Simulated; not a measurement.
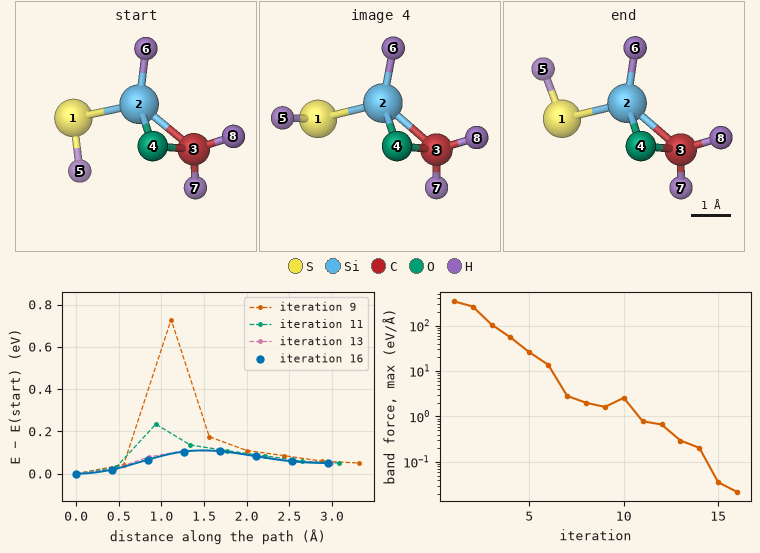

A nudged-elastic-band calculation for CH$_{4}$OSSi. Images are numbered from 0 (start) to 7 (end). The plot follows the band through its iterations. Style: ball-and-stick. Shown at a tilt.

Theory: RKS BLYP/STO-3G. Settings: 6 movable images; no climbing image; force threshold 0.03 eV/Å; iteration limit 60; starting path through a guess of the saddle point.

Judge this run.

The run is converged, with reservations. The band converged in 16 iterations. The largest component of the band force went from 340 to 0.022 eV/Å. No image climbed, so unless symmetry puts the highest image on the saddle point, the true maximum along this path can be higher. The first iteration put the highest image at 76.352 eV. The highest point, image 4, lies 0.107 eV above the start and 0.056 eV above the end; the end is at +0.051 eV relative to the start.

Limits of the set-up: STO-3G is a minimal basis, so the numbers are rough.

Run time: the BLYP/STO-3G path search behind this (8 atoms in its input) needed 2 min (wall time) on one thread of AMD EPYC 7R43 (Zen 3), with a peak memory of 0.1 GiB. The host was shared, so the time is rough. The program was a development build.
